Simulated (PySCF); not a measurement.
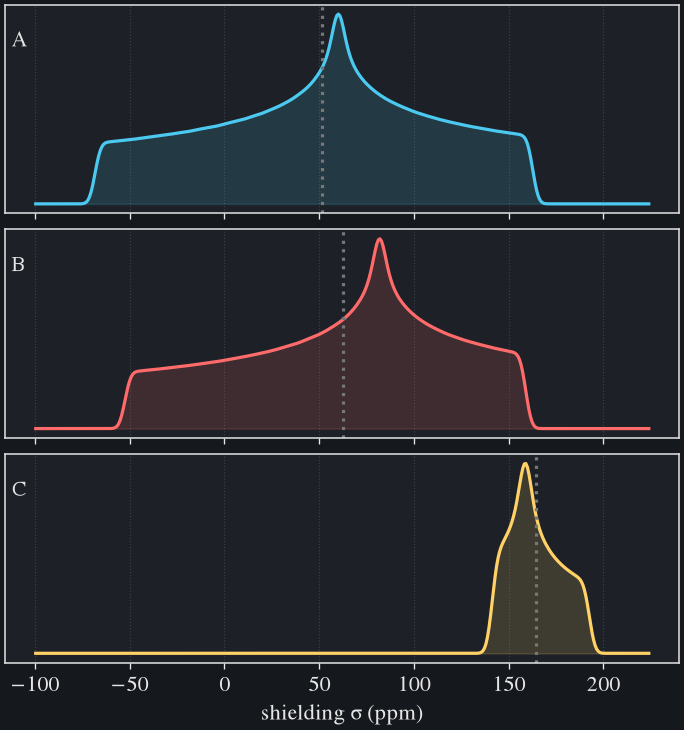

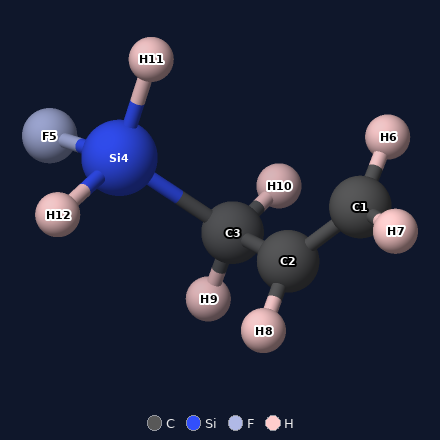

Static powder patterns (¹³C) from GIAO shielding tensors of C₃H₇FSi, SMILES C=CC[SiH2]F, PBE0/def2-TZVP, PySCF, at a PBE0-D3(BJ)/def2-SVP geometry (no frequency check); absolute shielding, one fixed geometry of the isolated molecule without any motion, no dipolar terms. The dotted line is the isotropic value; skew is 3(σiso − σ22)/span.

The panels belong to C1, C2 and C3. Which is which?

Answer. panel A: C2, σ11, σ22, σ33 = −68, 60, 163 ppm, isotropic 51, span 231 ppm, skew −0.11; panel B: C1, σ11, σ22, σ33 = −52, 82, 159 ppm, isotropic 63, span 212 ppm, skew −0.27; panel C: C3, σ11, σ22, σ33 = 141, 159, 193 ppm, isotropic 164, span 51 ppm, skew 0.32.

Note: one conformer of a flexible molecule.

Time and hardware: the PBE0/def2-TZVP NMR shielding run behind this (12 atoms in its input) took 17 s of wall time on one thread of Arm Neoverse V1, with a peak memory of 0.91 GiB. The host was shared with other jobs.
